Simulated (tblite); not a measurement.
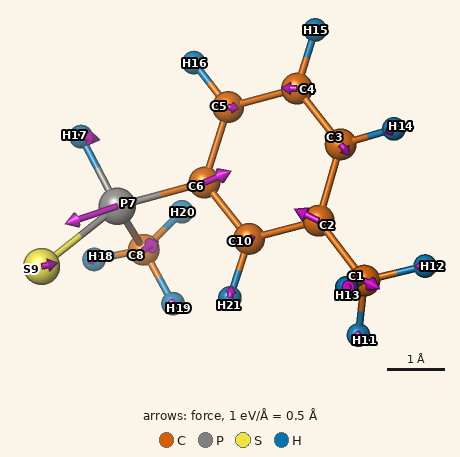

Starting geometry of C8H11PS with the computed forces as purple arrows. The picture is a ball-and-stick view, seen from a free direction.

Computed with GFN2-xTB geometry optimisation, gas phase in tblite. 

Q: Is this structure relaxed? If not, where do the atoms go?

A: It isn't relaxed: the largest force vector, on P7, is 2.09 eV/Å. The final displacements have little in common with the starting forces (cosine between the two patterns 0.06). Over 127 geometry steps the energy falls by 0.213 eV. The largest move after the best rigid fit is that of S9, 1.02 Å. By element the largest moves are S 1.02 Å, H 0.86 Å, C 0.51 Å, P 0.29 Å. Near-neighbour distances that change, for instance: C6–P7 1.788 → 1.817 Å, P7–S9 1.958 → 1.930 Å, P7–C8 1.811 → 1.835 Å, C1–H13 1.111 → 1.090 Å. Bond angles that change, for instance: S9–P7–H17 105.0° → 116.0°, C8–P7–H17 108.6° → 100.9°, C6–P7–H17 105.9° → 101.4°. Groups turn about C6–P7 by about 35°.
